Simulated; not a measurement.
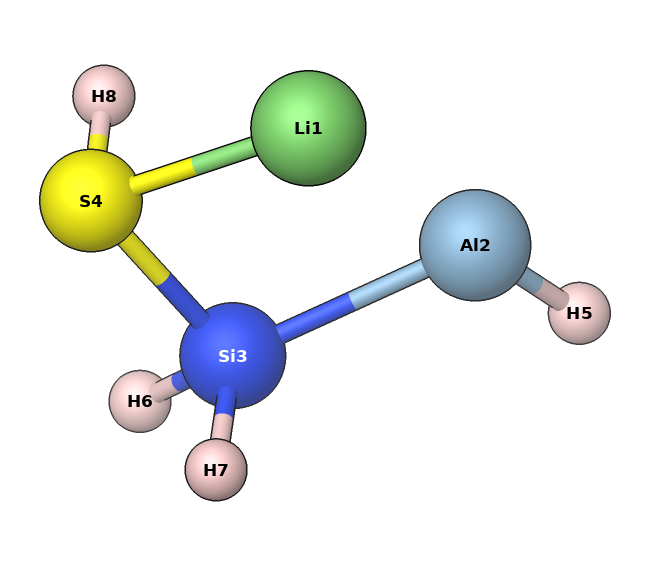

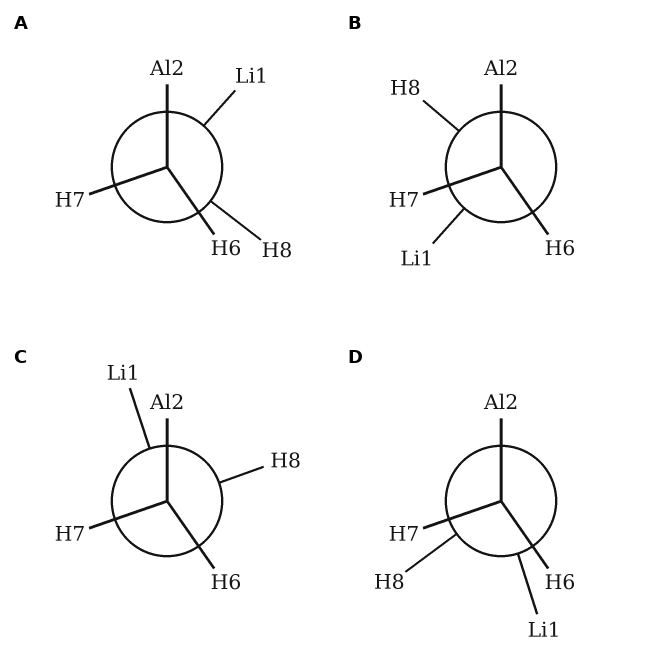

Depth is shown by fading: the farther an atom, the more it takes the colour of the background. Bonds that would overlap in a projection are set slightly apart. The computed structure is the end point of a PBE0-D4/def2-TZVP optimisation. No frequency run is at hand to confirm it as a minimum.

> Which Newman projection shows the view along Si3–S4, with Si3 in front?

C. The torsion angle Al2–Si3–S4–Li1 is −18°, synperiplanar.

Cost: the PBE0-D4/def2-TZVP run behind this (8 atoms in its input) took 26 s (wall time) on 2 threads of Arm Neoverse V2. The host was shared, and the program was a development build.
